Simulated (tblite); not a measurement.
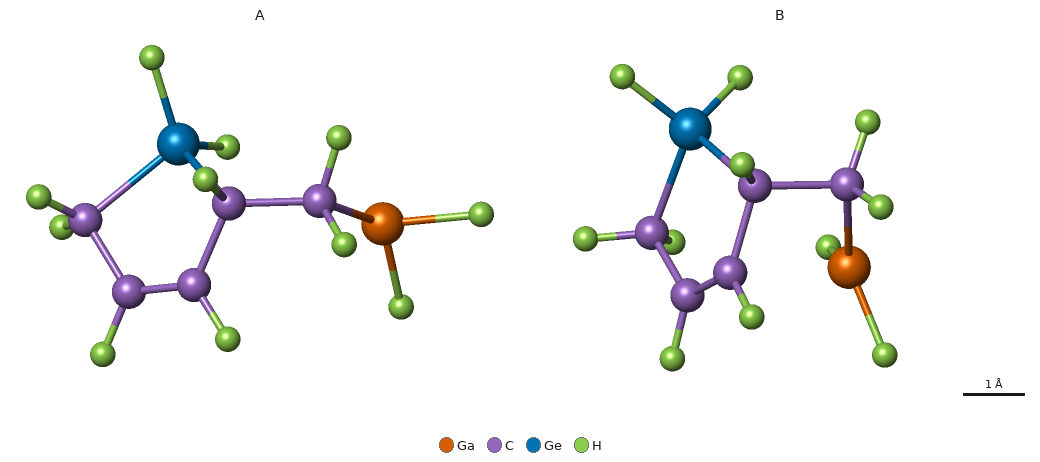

Two geometries of C5H11GaGe, drawn at one scale. One is the start of a relaxation, the other its converged end. Style: ball-and-stick. Shown face on.

Level of theory: GFN2-xTB geometry optimisation, gas phase in tblite 0.8.0. 

> Which of the two is the end point?

Structure B is the relaxed one. An H atom moves most after the best rigid fit: 3.01 Å. By element the largest moves are H 3.01 Å, Ga 1.14 Å, C 0.92 Å, Ge 0.43 Å. Near-neighbour distances that change, for instance: C–Ga 4.371 → 2.754 Å, C–Ga 3.522 → 2.543 Å, C–Ga 1.904 → 2.031 Å, Ga–H 1.693 → 1.568 Å. Among the angles between lasting bonds that change: Ga–C–C 125.6° → 99.0°, H–Ga–H 91.6° → 113.0°, Ga–C–H 103.0° → 119.9°. Among other motions, torsion angles change about C–Ge by about 40°, C–C by about 35°, C–Ge by about 30°. After 144 geometry steps the energy has fallen by 1.416 eV.

Timing: the GFN2-xTB geometry optimisation behind this (18 atoms in its input) needed 1.2 s of wall time on one thread of Arm Neoverse V1, with a peak memory of 0.18 GiB. The host was shared with other jobs.
